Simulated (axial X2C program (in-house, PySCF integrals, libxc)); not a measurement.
## DbH⁻: relativistic diatomic calculation

DbH⁻, single determinant with Ω = 1/2. The distance is the PBE0 minimum at charge −1. Computed at this level: expectation values, HF and Kohn-Sham, two-component X2C with atomic mean-field Coulomb and Gaunt terms, Db dyall-acv3z, H dyall-av3z (cores contracted) (axial X2C program (in-house, PySCF integrals, libxc)).

## The program's output
```
two-component X2C + atomic mean field  PBE0
basis functions 257  fitting functions 1142  grid points 5067
iter        total energy     max residual
   1     -39643.783367327     1.08e-05
   2     -39643.783367335     9.84e-06
converged
one-electron -53543.48475882  Coulomb 14550.47886227  exact exchange -154.74118243  xc functional -476.51221877  nuclear repulsion 29.71315890  atomic mean-field constant -49.23722849
```

## Expectation values by level of theory

| quantity | PBE0 | HF | PBE | BHandHLYP | TPSSh |
| --- | --- | --- | --- | --- | --- |
| effective field for an electron dipole moment (GV/cm) | −52.1 | −216 | −36.1 | −41.8 | −29.2 |
| field gradient at the first nucleus (a.u.) | −10.8 | −8.91 | −9.25 | −10.5 | −10.7 |
| field gradient at the second nucleus (a.u.) | 0.0803 | 0.0945 | 0.0746 | 0.0818 | 0.0791 |
| A∥/gI, first nucleus (MHz) | 780 | −9650 | 2380 | 1460 | 1520 |
| A∥/gI, second nucleus (MHz) | 7.68 | −0.744 | 14.0 | 0.812 | 9.00 |

Each column comes from one determinant, in a basis with contracted cores. The levels disagree widely: the effective field runs from −216 to −29.2 GV/cm, A∥/gI at the first nucleus runs from −9650 to 2380 MHz and A∥/gI at the second nucleus runs from −0.744 to 14.0 MHz. They may not all have settled in the same state, and these values aren't reliable properties of the molecule.

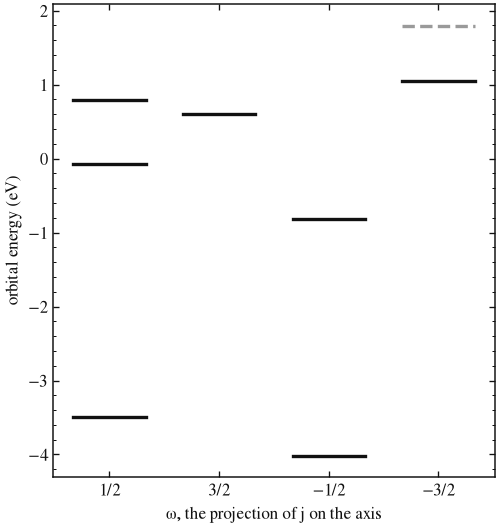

Orbital energies (PBE0) near the frontier at 1.87 Å, filled (solid) and empty (dashed). The highest filled spinor (−3/2; 91 % Db d, 5 % H p) lies at 1.06 eV, the lowest empty one (−3/2; 99 % Db p) at 1.79 eV. A filled level above zero is held only by the finite basis .

## The input
```
{"zs": [105, 1], "q": -1, "bas": ["dyall-acv3z", "dyall-av3z"], "r0": 1.81, "levels": ["PBE0", "HF", "PBE", "BHandHLYP", "TPSSh"], "nst": 3}
```

The line is the task of a batch: nuclear charges, charge, bases, the levels to run, a first guess of the distance and further settings. This report covers the levels named above. The log is that of the reference distance, started from orbitals converged before.

The run was one of a batch that the task file lists, launched with:
```bash
python <driver script> task.json out
```

## Results in brief

- outcome: converged; the levels of theory disagree widely; a filled level lies above zero
- hardware: 1 thread of Arm Neoverse V2, 24 GiB of memory available, shared host
- wall time: 11 s
- peak memory: 0.45 GiB

## Notes

The highest filled level (PBE0, up to 1.06 eV) lies above zero. That is common for anions, where the functional's self-interaction leaves the outer electrons unbound; only the finite basis holds them, so such levels depend on it.
